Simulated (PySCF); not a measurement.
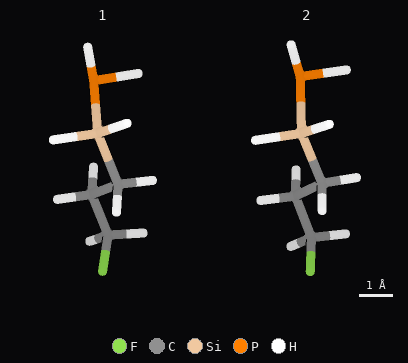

Two geometries of C3H10FPSi, drawn at one scale. One is the start of a relaxation, the other its converged end. Style: stick. Shown from a free direction.

Computed with PBE0-D3(BJ)/def2-SVP geometry optimisation, gas phase in PySCF. 

### Which one is relaxed?

Structure 2 is the relaxed one. The start comes from GFN2-xTB. Over 7 geometry steps the energy falls by 11.2 kJ/mol. Largest force component: 1 eV/Å at the start, 0.0097 eV/Å at the end. The forces were under the threshold at step 3 (counted from 0), but the run went on from there. The largest move after the best rigid fit is that of an H atom, 0.24 Å. By element the largest moves are H 0.24 Å, F 0.17 Å, P 0.15 Å, C 0.08 Å, Si 0.06 Å. Near-neighbour distances that change, for instance: H–P 1.381 → 1.429 Å, H–Si 1.467 → 1.497 Å, P–Si 2.245 → 2.272 Å, C–Si 1.905 → 1.885 Å. Among the angles between lasting bonds that change: C–C–Si 112.2° → 114.6°, C–Si–P 106.6° → 108.8°, H–C–H 108.1° → 106.1°. The run took about 60 core-seconds on a shared host.
